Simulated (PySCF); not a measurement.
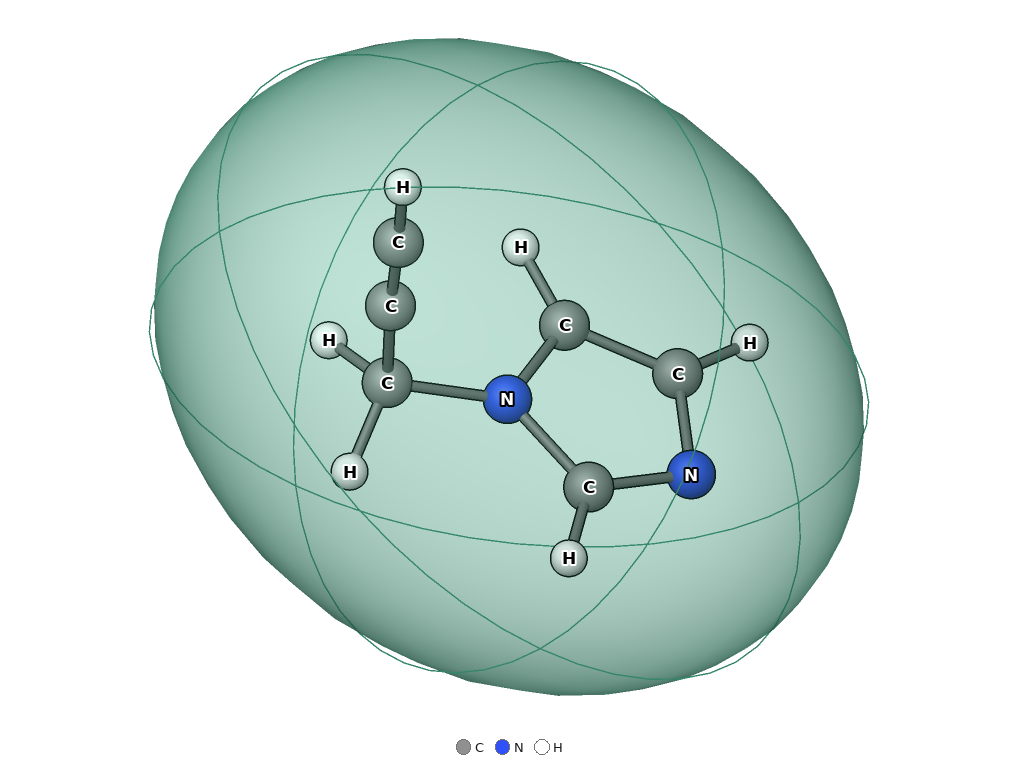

The ellipsoid shows the static dipole polarisability: its half-axes are proportional to the principal values. The geometry was computed by an optimisation with GFN2-xTB. No frequency run is at hand to confirm it as a minimum. Computed with B3LYP/def2-SVPD (PySCF 2.14.0).

Question: Give the principal values, the mean and the anisotropy.

Answer: Principal values 65.8, 74.0, 96.3 bohr³; mean 78.7 bohr³ (11.66 Å³); anisotropy 27.3 bohr³, so the longest axis is 1.46 times the shortest.

Run time: the TDDFT B3LYP/def2-SVPD run behind this (14 atoms in its input) needed 62 s on one thread of Arm Neoverse N1, with a peak memory of 0.84 GiB. The host was shared with other jobs, which can slow a run.
